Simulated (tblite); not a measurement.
Run report: CH$_{11}$N$_{3}$Si$_{3}$, saddle-point search

The run: saddle-point search of CH$_{11}$N$_{3}$Si$_{3}$. Method and program: GFN2-xTB saddle search (eigenvector following) and harmonic vibrations, gas phase (tblite 0.8.0).

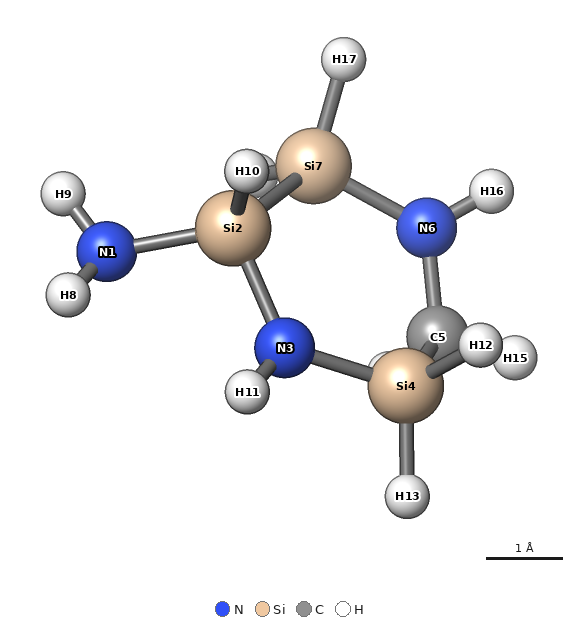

The input geometry (ball-and-stick view, seen at a tilt; atoms are numbered from 1 in the order of the input).

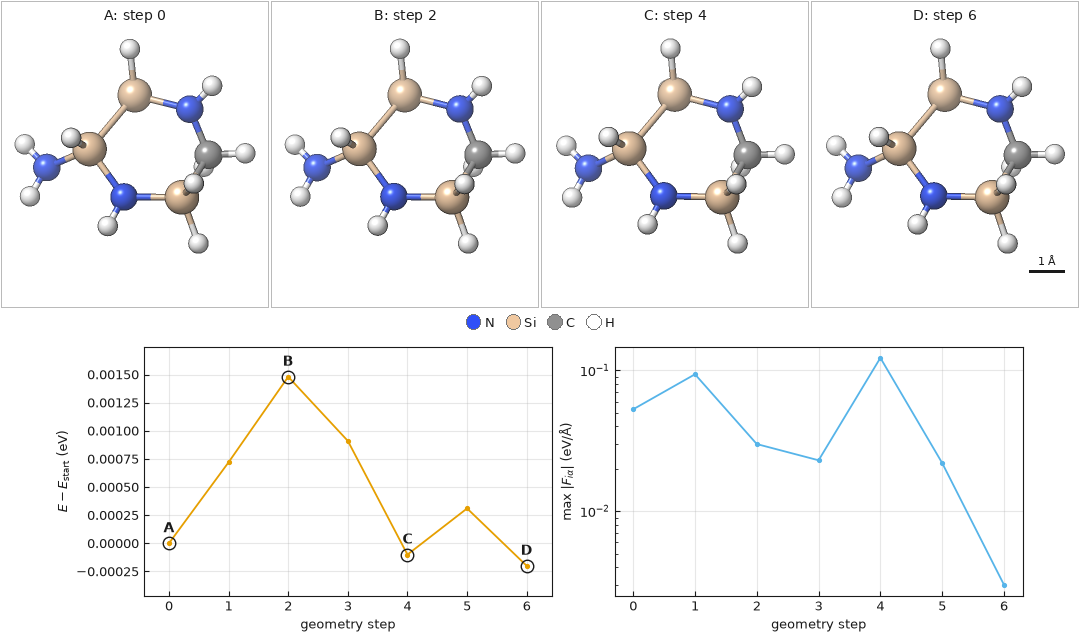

Frames of the saddle-point search (ball-and-stick view, seen at a tilt) above the curves, on which the letters mark them (steps are counted from 0).

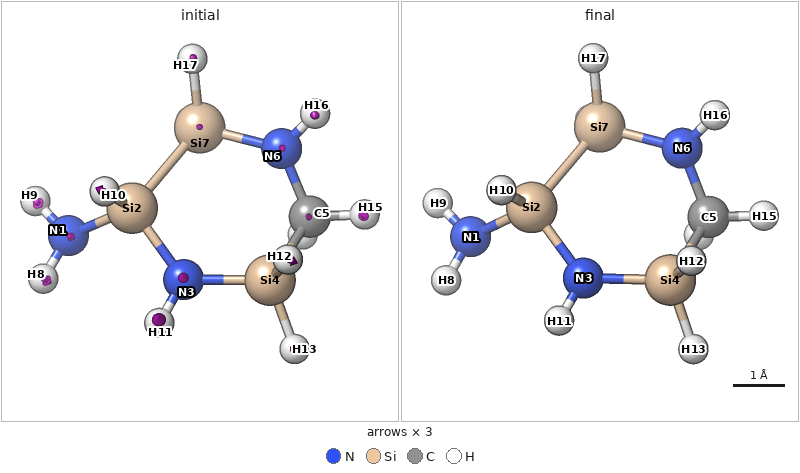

Before (left) and after (right) the saddle-point search, at one scale (ball-and-stick view, seen at a tilt). The pink arrows give the displacements, magnified 3 times. The atom that moves furthest after the best rigid fit is H11 (0.14 Å). By element the largest moves are H 0.14 Å, N 0.08 Å, C 0.04 Å, Si 0.03 Å. The energy falls by next to nothing (0.0 eV) in 6 geometry steps. The largest force component goes from 0.053 to 0.003 eV/Å. (Atoms are counted from 1 in the order of the input.)

The input that produced these results follows, with the program's output.

### The input
```
{"job": {"xc": "GFN2-xTB", "basis": "xTB", "kind": "saddle"}, "charge": 0, "multiplicity": 1}
N      2.751376    -0.245549     0.750743
Si     1.462005    -0.211515    -0.403535
N      0.359128    -1.451092     0.148619
Si    -1.354718    -1.460327    -0.037394
C     -1.987605     0.289318     0.396608
N     -1.368160     1.333458    -0.407117
Si     0.289750     1.757070    -0.314912
H      3.182638    -1.129942     0.967594
H      3.460223     0.465648     0.692622
H      1.934204    -0.649708    -1.745841
H      0.772650    -2.344858     0.362577
H     -1.770250    -1.772980    -1.415256
H     -1.896468    -2.451362     0.897706
H     -1.801498     0.494403     1.456848
H     -3.069890     0.332235     0.264497
H     -2.004936     1.816686    -1.013644
H      0.474259     2.637414    -1.478754
H      0.567292     2.591101     0.878639
```

The first line tells a small driver script what to run in tblite; the rest is the geometry in Å.

Launched with:
```bash
OMP_NUM_THREADS=1 python <driver script> task.json out
```

### Log
```
step      E/eV     max force
  0    -592.33331   0.0648
  1    -592.33259   0.1317
  2    -592.33183   0.0336
  3    -592.33240   0.0306
  4    -592.33341   0.1765
  5    -592.33300   0.0336
  6    -592.33351   0.0036
lowest wavenumbers (cm-1): -344.9 40.7 91.3 144.7 170.7 177.5
```

### Trajectory as extended XYZ (Å, eV, eV/Å), 6 of the 7 frames kept, from step=0 to step=6
```
18
Properties=species:S:1:pos:R:3:forces:R:3 step=0 energy=-592.33331
N     2.7514   -0.2455    0.7507   -0.0250   0.0050  -0.0030
Si    1.4620   -0.2115   -0.4035    0.0110  -0.0010   0.0130
N     0.3591   -1.4511    0.1486    0.0080  -0.0150   0.0020
Si   -1.3547   -1.4603   -0.0374   -0.0040  -0.0080   0.0000
C    -1.9876    0.2893    0.3966    0.0020  -0.0070  -0.0080
N    -1.3682    1.3335   -0.4071    0.0140  -0.0260  -0.0240
Si    0.2897    1.7571   -0.3149   -0.0070   0.0000  -0.0060
H     3.1826   -1.1299    0.9676    0.0070  -0.0160   0.0110
H     3.4602    0.4656    0.6926    0.0070   0.0110   0.0040
H     1.9342   -0.6497   -1.7458   -0.0020   0.0020  -0.0020
H     0.7726   -2.3449    0.3626   -0.0010   0.0020  -0.0080
H    -1.7702   -1.7730   -1.4153   -0.0050  -0.0110   0.0030
H    -1.8965   -2.4514    0.8977    0.0030   0.0010   0.0100
H    -1.8015    0.4944    1.4568    0.0090   0.0070  -0.0080
H    -3.0699    0.3322    0.2645    0.0060  -0.0020  -0.0070
H    -2.0049    1.8167   -1.0136   -0.0220   0.0530   0.0300
H     0.4743    2.6374   -1.4788   -0.0040   0.0050  -0.0030
H     0.5673    2.5911    0.8786    0.0020  -0.0010  -0.0030
18
Properties=species:S:1:pos:R:3:forces:R:3 step=1 energy=-592.33259
N     2.7238   -0.2434    0.7796   -0.0040   0.0070  -0.0100
Si    1.4697   -0.2050   -0.4134    0.0130  -0.0160   0.0150
N     0.3604   -1.4608    0.0923    0.0030  -0.0210  -0.0030
Si   -1.3593   -1.4598   -0.0396    0.0140  -0.0070  -0.0030
C    -1.9712    0.2936    0.4135   -0.0020   0.0030   0.0070
N    -1.3741    1.3538   -0.3857   -0.0850   0.0490  -0.0850
Si    0.2900    1.7608   -0.3345   -0.0030  -0.0020  -0.0010
H     3.1457   -1.1284    1.0142   -0.0050   0.0030   0.0000
H     3.4345    0.4688    0.7513   -0.0140  -0.0090   0.0010
H     1.9790   -0.6299   -1.7469   -0.0020   0.0020   0.0090
H     0.7734   -2.3649    0.2646   -0.0170   0.0340  -0.0110
H    -1.8200   -1.7847   -1.4015    0.0040   0.0020   0.0140
H    -1.8786   -2.4397    0.9211    0.0040   0.0050  -0.0040
H    -1.7499    0.4888    1.4689    0.0000   0.0000  -0.0200
H    -3.0574    0.3435    0.3155    0.0180  -0.0020   0.0030
H    -2.0055    1.7756   -1.0469    0.0800  -0.0460   0.0940
H     0.4623    2.6334   -1.5061   -0.0020  -0.0010  -0.0010
H     0.5772    2.5985    0.8534   -0.0010  -0.0010  -0.0040
18
Properties=species:S:1:pos:R:3:forces:R:3 step=2 energy=-592.33183
N     2.7441   -0.2464    0.7573   -0.0130   0.0010   0.0020
Si    1.4652   -0.2081   -0.4079    0.0030   0.0030   0.0030
N     0.3598   -1.4525    0.1287    0.0020  -0.0030   0.0000
Si   -1.3561   -1.4592   -0.0365   -0.0050  -0.0040   0.0000
C    -1.9831    0.2926    0.3998    0.0040  -0.0040  -0.0050
N    -1.3722    1.3480   -0.3951   -0.0150   0.0000  -0.0270
Si    0.2896    1.7594   -0.3175    0.0000   0.0010  -0.0030
H     3.1711   -1.1317    0.9793    0.0040  -0.0080   0.0070
H     3.4542    0.4643    0.7089    0.0060   0.0080   0.0040
H     1.9462   -0.6413   -1.7486    0.0010   0.0010  -0.0030
H     0.7730   -2.3492    0.3298    0.0030  -0.0080  -0.0050
H    -1.7884   -1.7843   -1.4064   -0.0040  -0.0050   0.0000
H    -1.8885   -2.4415    0.9134    0.0020   0.0000   0.0050
H    -1.7864    0.4930    1.4585    0.0070   0.0040   0.0010
H    -3.0665    0.3373    0.2780   -0.0010   0.0000  -0.0030
H    -1.9995    1.7898   -1.0428    0.0060   0.0140   0.0300
H     0.4724    2.6427   -1.4793   -0.0020   0.0020  -0.0030
H     0.5651    2.5870    0.8803    0.0010   0.0000  -0.0030
18
Properties=species:S:1:pos:R:3:forces:R:3 step=4 energy=-592.33341
N     2.7044   -0.2405    0.7984   -0.0050   0.0050  -0.0120
Si    1.4733   -0.2040   -0.4184    0.0120  -0.0120   0.0120
N     0.3603   -1.4671    0.0599    0.0080  -0.0070  -0.0030
Si   -1.3609   -1.4591   -0.0426    0.0090   0.0070   0.0020
C    -1.9595    0.2951    0.4256   -0.0130   0.0030   0.0090
N    -1.3774    1.3586   -0.3799    0.1230  -0.0570   0.1130
Si    0.2896    1.7600   -0.3499   -0.0170   0.0000  -0.0030
H     3.1233   -1.1244    1.0423   -0.0050   0.0030  -0.0010
H     3.4130    0.4742    0.7872   -0.0130  -0.0080   0.0000
H     2.0075   -0.6235   -1.7438   -0.0020   0.0020   0.0110
H     0.7713   -2.3755    0.2105   -0.0100   0.0200  -0.0070
H    -1.8434   -1.7806   -1.3968   -0.0010   0.0010  -0.0010
H    -1.8690   -2.4379    0.9243   -0.0020  -0.0050   0.0030
H    -1.7153    0.4874    1.4763   -0.0040  -0.0040  -0.0220
H    -3.0478    0.3479    0.3502    0.0230  -0.0010   0.0050
H    -2.0067    1.7607   -1.0452   -0.1030   0.0560  -0.1030
H     0.4539    2.6240   -1.5291   -0.0020  -0.0030   0.0020
H     0.5834    2.6048    0.8309    0.0010   0.0000  -0.0040
18
Properties=species:S:1:pos:R:3:forces:R:3 step=5 energy=-592.33300
N     2.7189   -0.2442    0.7827   -0.0010   0.0010   0.0020
Si    1.4711   -0.2038   -0.4156   -0.0010   0.0000   0.0000
N     0.3610   -1.4618    0.0805   -0.0020  -0.0040  -0.0010
Si   -1.3590   -1.4599   -0.0368    0.0030  -0.0040  -0.0010
C    -1.9683    0.2951    0.4127    0.0010  -0.0010  -0.0030
N    -1.3747    1.3563   -0.3871    0.0210  -0.0170   0.0180
Si    0.2899    1.7612   -0.3355    0.0010   0.0000  -0.0020
H     3.1393   -1.1295    1.0180   -0.0010   0.0000   0.0030
H     3.4287    0.4685    0.7600   -0.0010   0.0000   0.0030
H     1.9857   -0.6254   -1.7474    0.0020   0.0000   0.0000
H     0.7734   -2.3668    0.2442   -0.0020   0.0030  -0.0040
H    -1.8298   -1.7934   -1.3924    0.0000   0.0010   0.0030
H    -1.8718   -2.4334    0.9337    0.0010   0.0010  -0.0030
H    -1.7448    0.4921    1.4664    0.0040   0.0000   0.0060
H    -3.0542    0.3438    0.3171   -0.0050   0.0010   0.0020
H    -2.0021    1.7695   -1.0514   -0.0220   0.0180  -0.0180
H     0.4629    2.6369   -1.5044   -0.0010   0.0000  -0.0030
H     0.5737    2.5949    0.8554    0.0020   0.0020  -0.0010
18
Properties=species:S:1:pos:R:3:forces:R:3 step=6 energy=-592.33351
N     2.7094   -0.2422    0.7930   -0.0010   0.0010   0.0000
Si    1.4724   -0.2038   -0.4168    0.0010  -0.0010   0.0010
N     0.3605   -1.4649    0.0676    0.0010  -0.0010  -0.0020
Si   -1.3600   -1.4597   -0.0403    0.0000   0.0000   0.0000
C    -1.9626    0.2947    0.4209    0.0000   0.0000   0.0020
N    -1.3755    1.3575   -0.3818    0.0010   0.0000   0.0000
Si    0.2900    1.7608   -0.3448   -0.0010   0.0000  -0.0010
H     3.1291   -1.1267    1.0329   -0.0020   0.0010   0.0020
H     3.4178    0.4721    0.7780   -0.0020   0.0000   0.0020
H     1.9994   -0.6242   -1.7441    0.0010   0.0000   0.0010
H     0.7720   -2.3720    0.2214   -0.0010   0.0010  -0.0030
H    -1.8381   -1.7858   -1.3950   -0.0010   0.0010   0.0000
H    -1.8699   -2.4368    0.9279    0.0000   0.0000  -0.0010
H    -1.7265    0.4883    1.4726    0.0010  -0.0010  -0.0020
H    -3.0496    0.3462    0.3377    0.0030   0.0000   0.0020
H    -2.0066    1.7654   -1.0472    0.0000   0.0000   0.0020
H     0.4570    2.6283   -1.5208   -0.0010  -0.0010  -0.0010
H     0.5815    2.6027    0.8388    0.0010   0.0000  -0.0030
```

### Results in brief

```tsv
quantity	value
outcome	converged
total energy	−592.3335 eV
point group	C1
hardware	1 CPU thread, shared host
wall time	3.9 s
peak memory	0.2 GiB
```

Hardware: one thread of Arm Neoverse V2. The machine was shared with other jobs.
